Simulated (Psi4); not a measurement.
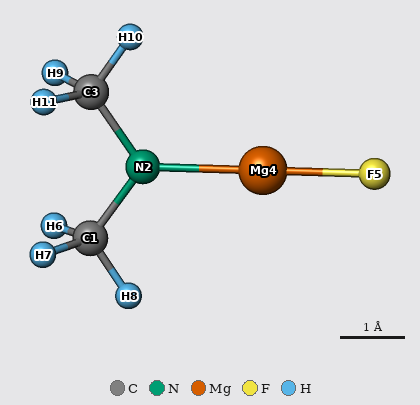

Fig. 1: The structure (ball-and-stick view, seen at a tilt; atoms are numbered from 1 in the order of the input). Sticks mark near contacts. Bond lengths as drawn: C–H 1.10 Å, C–N 1.44 Å, F–Mg 1.75 Å and Mg–N 1.89 Å.

**Single-point calculation, with input and output: C$_{2}$H$_{6}$FMgN**

C$_{2}$H$_{6}$FMgN, SMILES C[N](C)[Mg][F], computed with HF/aug-cc-pVDZ, RHF (Psi4 1.11).

The geometry comes from this level: PBE0-D4/def2-TZVP.

Input (job.dat)
```
memory 1600 MB

molecule {
  0 1
  C     -1.026000    -0.508700     0.665700
  N     -0.039000     0.153000    -0.147100
  C      1.277000    -0.358600     0.134100
  Mg    -0.416900     1.508200    -1.404400
  F     -0.767900     2.767800    -2.574300
  H     -0.841700    -0.368300     1.744400
  H     -1.049000    -1.597800     0.490900
  H     -2.035400    -0.133000     0.464100
  H      1.566400    -0.211400     1.188600
  H      2.042300     0.132700    -0.477200
  H      1.355400    -1.441100    -0.064100
  units angstrom
  symmetry c1
}

set {
  basis       aug-cc-pVDZ
  scf_type    df
  level_shift 0.5
}

e_tot, wfn = energy('hf', return_wfn=True)
```

Run on 1 thread of AMD EPYC (Zen 5), 16 GiB of memory available, shared host.

Run as:
```bash
psi4 -i job.dat -o job.out -n 1
```

Log
```
Psi4 1.11 release

   => Loading Basis Set <=

    Name: AUG-CC-PVDZ
    Role: ORBITAL
    Keyword: BASIS

         ---------------------------------------------------------
                                   SCF
                              RHF Reference
                        1 Threads,   1525 MiB Core
         ---------------------------------------------------------

  ==> Geometry <==

    Molecular point group: c1
    Full point group: C1

    Geometry (in Angstrom), charge = 0, multiplicity = 1:

       Center              X                  Y                   Z               Mass
    ------------   -----------------  -----------------  -----------------  -----------------
         C           -0.783837583598    -1.391643921538     1.489308971905    12.000000000000
         N            0.203162416402    -0.729943921538     0.676508971905    14.003074004430
         C            1.519162416402    -1.241543921538     0.957708971905    12.000000000000
         MG          -0.174737583598     0.625256078462    -0.580791028095    23.985041697000
         F           -0.525737583598     1.884856078462    -1.750691028095    18.998403162730
         H           -0.599537583598    -1.251243921538     2.568008971905     1.007825032230
         H           -0.806837583598    -2.480743921538     1.314508971905     1.007825032230
         H           -1.793237583598    -1.015943921538     1.287708971905     1.007825032230
         H            1.808562416402    -1.094343921538     2.012208971905     1.007825032230
         H            2.284462416402    -0.750243921538     0.346408971905     1.007825032230
         H            1.597562416402    -2.324043921538     0.759508971905     1.007825032230

  Running in c1 symmetry.

  Rotational constants: A =      0.32521  B =      0.06116  C =      0.05249 [cm^-1]
  Rotational constants: A =   9749.57949  B =   1833.53048  C =   1573.57177 [MHz]
  Nuclear repulsion =  197.056787632416814

  Charge       = 0
  Multiplicity = 1
  Electrons    = 46
  Nalpha       = 23
  Nbeta        = 23

  ==> Algorithm <==

  SCF Algorithm Type is DF.
  DIIS enabled.
  MOM disabled.
  Fractional occupation disabled.
  Guess Type is SAD.
  Energy threshold   = 1.00e-06
  Density threshold  = 1.00e-06
  Integral threshold = 1.00e-12

  ==> Primary Basis <==

  Basis Set: AUG-CC-PVDZ
    Blend: AUG-CC-PVDZ
    Number of shells: 77
    Number of basis functions: 173
    Number of Cartesian functions: 183
    Spherical Harmonics?: true
    Max angular momentum: 2

   => Loading Basis Set <=

    Name: (AUG-CC-PVDZ AUX)
    Role: JKFIT
    Keyword: DF_BASIS_SCF

  ==> Integral Setup <==

  DFHelper Memory: AOs need 0.151 GiB; user supplied 1.118 GiB.
  SCF_SUBTYPE=INCORE selected. In-core MEM_DF algorithm will be used.
  Using in-core AOs.

  ==> MemDFJK: Density-Fitted J/K Matrices <==

    J tasked:                   Yes
    K tasked:                   Yes
    wK tasked:                   No
    Memory [MiB]:              1144
    Algorithm:                 Core
    Schwarz Cutoff:           1E-12
    Mask sparsity (%):       1.8978
    Fitting Condition:        1E-10

   => Auxiliary Basis Set <=

  Basis Set: (AUG-CC-PVDZ AUX)
    Blend: AUG-CC-PVDZ-JKFIT + DEF2-UNIVERSAL-JKFIT
    Number of shells: 218
    Number of basis functions: 648
    Number of Cartesian functions: 751
    Spherical Harmonics?: true
    Max angular momentum: 4

  Minimum eigenvalue in the overlap matrix is 1.3342271020E-04.
  Reciprocal condition number of the overlap matrix is 9.7533399822E-06.
    Using symmetric orthogonalization.

  ==> Pre-Iterations <==

  SCF Guess: Superposition of Atomic Densities via on-the-fly atomic UHF (no occupation information).

   -------------------------
    Irrep   Nso     Nmo
   -------------------------
     A        173     173
   -------------------------
    Total     173     173
   -------------------------

  ==> Iterations <==

                           Total Energy        Delta E     RMS |[F,P]|

   @DF-RHF iter SAD:  -431.55046783483670   -4.31550e+02   0.00000e+00
   @DF-RHF iter   1:  -432.51591438693771   -9.65447e-01   4.50194e-03 DIIS/ADIIS
   @DF-RHF iter   2:  -432.68866681067885   -1.72752e-01   3.22778e-03 DIIS/ADIIS
   @DF-RHF iter   3:  -432.81473532630662   -1.26069e-01   3.10282e-04 DIIS/ADIIS
   @DF-RHF iter   4:  -432.81706798169660   -2.33266e-03   1.01194e-04 DIIS/ADIIS
   @DF-RHF iter   5:  -432.81727878728782   -2.10806e-04   2.58694e-05 DIIS
   @DF-RHF iter   6:  -432.81729379971199   -1.50124e-05   8.46422e-06 DIIS
   @DF-RHF iter   7:  -432.81729520026329   -1.40055e-06   1.99292e-06 DIIS
   @DF-RHF iter   8:  -432.81729534256903   -1.42306e-07   6.40278e-07 DIIS
  Energy and wave function converged.

  ==> Post-Iterations <==

    Orbital Energies [Eh]
    ---------------------

    Doubly Occupied:

       1A    -49.026218     2A    -26.203973     3A    -15.510947
       4A    -11.245125     5A    -11.245097     6A     -3.772194
       7A     -2.294309     8A     -2.293342     9A     -2.291632
      10A     -1.464127    11A     -1.163543    12A     -0.938219
      13A     -0.813961    14A     -0.619813    15A     -0.603366
      16A     -0.582958    17A     -0.581927    18A     -0.553796
      19A     -0.553710    20A     -0.524301    21A     -0.499169
      22A     -0.440432    23A     -0.320507

    Virtual:

      24A      0.014288    25A      0.021443    26A      0.022285
      27A      0.028463    28A      0.057332    29A      0.062093
      30A      0.067590    31A      0.070829    32A      0.073383
      33A      0.074260    34A      0.079142    35A      0.089804
      36A      0.102594    37A      0.124860    38A      0.148047
      39A      0.151032    40A      0.155844    41A      0.164347
      42A      0.169833    43A      0.191160    44A      0.191370
      45A      0.204665    46A      0.211505    47A      0.220219
      48A      0.232158    49A      0.239394    50A      0.252042
      51A      0.266263    52A      0.286145    53A      0.304198
      54A      0.306709    55A      0.316286    56A      0.323055
      57A      0.333856    58A      0.346758    59A      0.382140
      60A      0.389053    61A      0.390214    62A      0.401198
      63A      0.428042    64A      0.433396    65A      0.435026
      66A      0.446097    67A      0.448757    68A      0.449849
      69A      0.466514    70A      0.494504    71A      0.498638
      72A      0.505456    73A      0.509344    74A      0.516415
      75A      0.567066    76A      0.567719    77A      0.572984
      78A      0.579833    79A      0.588339    80A      0.592019
      81A      0.618352    82A      0.629404    83A      0.630465
      84A      0.645329    85A      0.649880    86A      0.654580
      87A      0.664993    88A      0.679581    89A      0.682994
      90A      0.699227    91A      0.710587    92A      0.727285
      93A      0.743744    94A      0.759519    95A      0.788930
      96A      0.794107    97A      0.808304    98A      0.837252
      99A      0.856424   100A      0.897257   101A      0.938778
     102A      0.944337   103A      0.966511   104A      0.970300
     105A      1.049224   106A      1.083229   107A      1.121757
     108A      1.123003   109A      1.148854   110A      1.193700
     111A      1.239314   112A      1.268281   113A      1.288510
     114A      1.354178   115A      1.398824   116A      1.421909
     117A      1.438719   118A      1.443191   119A      1.475023
     120A      1.528454   121A      1.565711   122A      1.595549
     123A      1.654545   124A      1.667635   125A      1.700447
     126A      1.708521   127A      1.809435   128A      1.817879
     129A      1.857571   130A      1.872584   131A      1.946590
     132A      1.955750   133A      1.956869   134A      1.972221
     135A      2.019250   136A      2.104123   137A      2.112910
     138A      2.130058   139A      2.131168   140A      2.168159
     141A      2.220625   142A      2.240108   143A      2.250912
     144A      2.268141   145A      2.298474   146A      2.341743
     147A      2.378668   148A      2.397990   149A      2.497895
     150A      2.526499   151A      2.545636   152A      2.575923
     153A      2.664023   154A      2.683404   155A      2.683759
     156A      2.733645   157A      2.863515   158A      2.884830
     159A      2.900148   160A      2.915718   161A      3.006618
     162A      3.052175   163A      3.135082   164A      3.143594
     165A      3.161201   166A      3.227431   167A      3.311731
     168A      3.705547   169A      4.960452   170A      4.968845
     171A      5.087676   172A      5.123088   173A      5.148467

    Final Occupation by Irrep:
              A
    DOCC [    23 ]
    NA   [    23 ]
    NB   [    23 ]

  @DF-RHF Final Energy:  -432.81729534256903

   => Energetics <=

    Nuclear Repulsion Energy =            197.0567876324168139
    One-Electron Energy =                -992.6626527837543108
    Two-Electron Energy =                 362.7885698087685000
    Total Energy =                       -432.8172953425690253

Computation Completed

Properties will be evaluated at   0.000000,   0.000000,   0.000000 [a0]

Properties computed using the SCF density matrix

 Multipole Moments:

 ------------------------------------------------------------------------------------
     Multipole            Electronic (a.u.)      Nuclear  (a.u.)        Total (a.u.)
 ------------------------------------------------------------------------------------

 L = 1.  Multiply by 2.5417464519 to convert [e a0] to [Debye]
 Dipole X            :         -2.6943540            2.8281096            0.1337556
 Dipole Y            :          9.6460255          -10.1261360           -0.4801104
 Dipole Z            :         -8.9635823            9.4114270            0.4478448
 Magnitude           :                                                    0.6700459

 ------------------------------------------------------------------------------------

	total time  =          1 seconds =       0.02 minutes

    Psi4 run time: 0:00:01.98
```

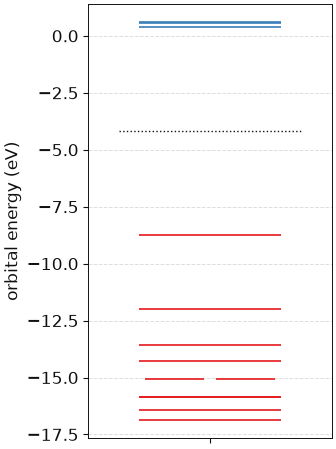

Fig. 2: Orbital energies near the frontier; the dotted line parts filled from empty levels, and levels within 0.02 eV of each other stand side by side. Highest filled −8.72 eV, lowest empty 0.39 eV, 9.11 eV apart.

Key numbers

| quantity | value |
| --- | --- |
| outcome | converged |
| total energy | −432.817295 hartree |
| basis functions | 173 |
| HOMO | −8.72 eV |
| LUMO | 0.39 eV |
| dipole moment | 1.70 D |
| wall time | 2.5 s |
| peak memory | 0.42 GiB |
